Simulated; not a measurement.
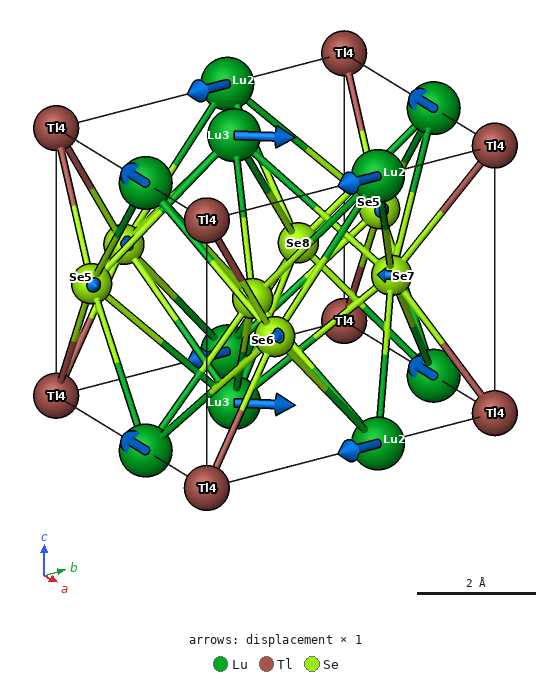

A relaxation of solid Lu₃TlSe₅ (a generated structure, set up in P-62m) (coarse preliminary run). The starting structure is drawn; blue arrows show the displacements (the part carried along by the change of the cell is left out), at their true length.

Style: ball-and-stick. Shown: the cell of the calculation, slightly off an axis.

Computed with DFT PBE, scalar-relativistic, plane waves, PAW.

Input file:
```yaml
crystal:
  lattice:
    - [7.5605636, 0.0, 0.0]
    - [-3.7802818, 6.54764014, 0.0]
    - [0.0, 0.0, 4.65218737]
  atoms:
    - { symbol: Lu, position: [0.5941962, 0.0, 0.0] }
    - { symbol: Lu, position: [0.0, 0.5941962, 0.0] }
    - { symbol: Lu, position: [0.4058038, 0.4058038, 0.0] }
    - { symbol: Tl, position: [0.0, 0.0, 0.0] }
    - { symbol: Se, position: [0.23523708, 0.0, 0.5] }
    - { symbol: Se, position: [0.0, 0.23523708, 0.5] }
    - { symbol: Se, position: [0.76476292, 0.76476292, 0.5] }
    - { symbol: Se, position: [0.33333333, 0.66666667, 0.5] }
    - { symbol: Se, position: [0.66666667, 0.33333333, 0.5] }
basis:
  ecutwfc: 420
kpoints:
  mp_grid: { grid: [3, 3, 4] }
hamiltonian:
  xc: pbe
scf:
  occupations: { method: gaussian, width: 0.1 }
  lower_state_search: "off"
output:
  forces: true
  stress: true
  eigenvalues: true
relax:
  adjacent_minimum: "off"
  f_tol: 0.04
  max_steps: 70
  cell: { stress_tol: 0.4 }
```

Launched with:
```bash
dft run input.yaml --threads 1 --pin off --max-ram 2560MiB --backend cpu --events-out ev --progress --plain --runs-dir out
```

Atoms of which element are displaced furthest, and by how much?

Answer. Lutetium: up to 1.08 Å, against 0.26 Å for selenium.

What did the optimiser do to the structure, and how much energy did it gain?

Answer. After 11 accepted moves (14 points after the start) the energy has fallen by 738 meV per atom. Largest force component: 1.2 eV/Å at the start, 0.0037 eV/Å at the end. The pressure goes from −1.51 to 0.00 GPa. The line search rejected the trial step at point 8 of the run, counted from 0. At 2 points the geometry stayed and the basis and grid were re-selected for the new cell (energy shift of 7.2 meV per atom at most each time). The largest moves relative to the cell, 1.08 Å, are those of Lu1, Lu2 and Lu3. Lu2 goes along −b. By element the largest moves are Lu 1.08 Å, Se 0.26 Å. Tl stays in place. Cell: a = b 7.561 → 9.022 Å (+19.3 %), c 4.652 → 3.704 Å (−20.4 %). Volume +13.4 %. Some distances before and after: Lu1–Tl4 3.068 → 4.736 Å, Se5–Se6 3.080 → 4.131 Å, Lu1–Se6 3.540 → 4.501 Å, Lu1–Se5 3.574 → 2.654 Å. Bond angles that change, for instance: Se5–Tl4–Se5 105.2° → 75.7°, Tl4–Se5–Tl4 105.2° → 75.7°, Se8–Lu2–Se9 83.8° → 108.8°. The space group stays P-62m (No. 189).

Cost: the PBE cell relaxation behind this (9 atoms in its input) took 7.6 min of wall time on one thread of AMD EPYC 7R43 (Zen 3), with a peak memory of 0.68 GiB. The host was shared, and the program was a development build.
